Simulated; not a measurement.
# States across oligoyne with one unit, nitrile ends, between Au electrodes

The density of states of oligoyne with one unit, nitrile ends, between Au electrodes, layer by layer along the current (PBE). Dotted lines bound the molecule, the dashed one is the Fermi level; the scale's end colour stands for higher values too. Spin–orbit coupling is left out.

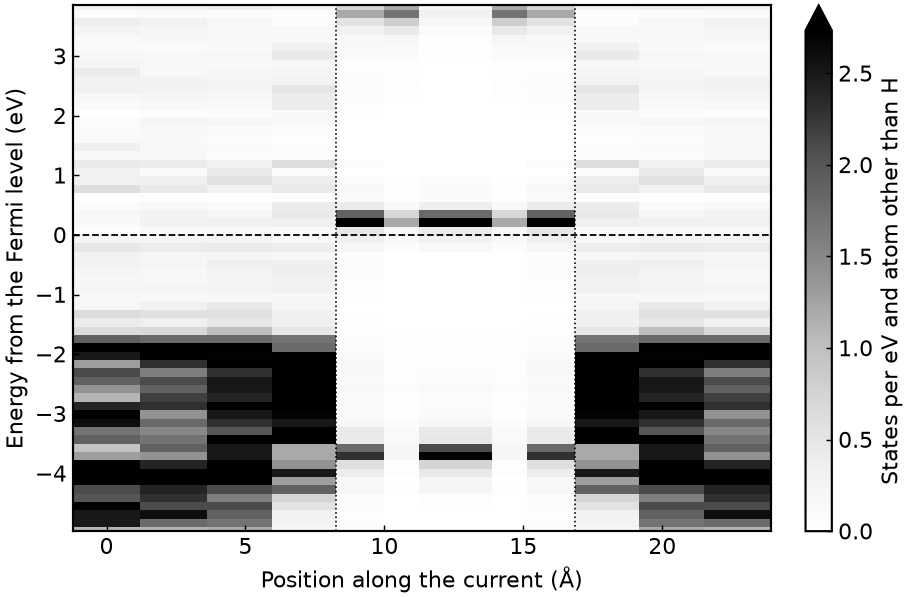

Within 0.15 eV of the Fermi level the electrodes' full layers have 0.14 to 0.21 states per eV and atom. In the molecule's layers it is about 0.42 (N) and 0.16 to 0.38 (C), counted for each atom other than hydrogen. How many electrons get through, the map alone doesn't tell. Semilocal functionals put a molecule's levels too close to the Fermi level, which as a rule makes such junctions conduct too well.

Values given without a source come from calculations.

Measured cost: 85 s on 1 × NVIDIA GB200 (shared by up to 2 runs) with 16 threads of Arm Neoverse V2, shared host (SCF, transmission and DOS, PBE, Au47C4N2, 53 atoms, k-mesh 4×4×1, cutoff 420 eV).
